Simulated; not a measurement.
# Which axis? Three views of SbAs

SbAs (space group I4mm, No. 107); a = 4.092 Å and c = 5.877 Å. This is the relaxed structure, by PBEsol.

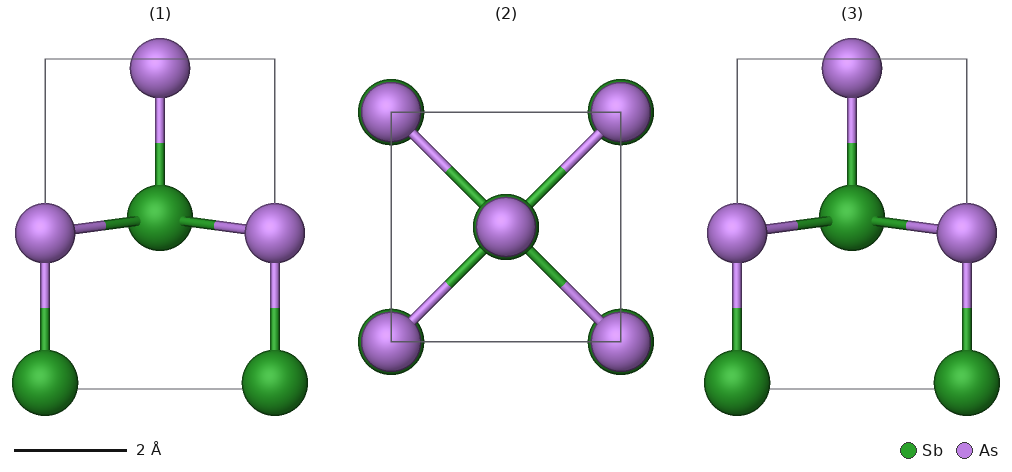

## Exercises

1. Which panel looks down c?

## Answers

1. Panel (2). Down c the outline of a tetragonal cell is a square, 4.09 Å on a side. The other two show rectangles of 4.09 by 5.88 Å.

Atoms that lie behind one another merge in such a view: the 10 balls drawn show at 6 places down a, 6 places down b and 5 places down c.

The structure was constructed for the calculation and doesn't come from an experiment.

Run time: 18 s on 4 threads of Arm Neoverse V2, shared host (cell relaxation, PBEsol, SbAs, 2 atoms, k-mesh 14×14×14, cutoff 420 eV).
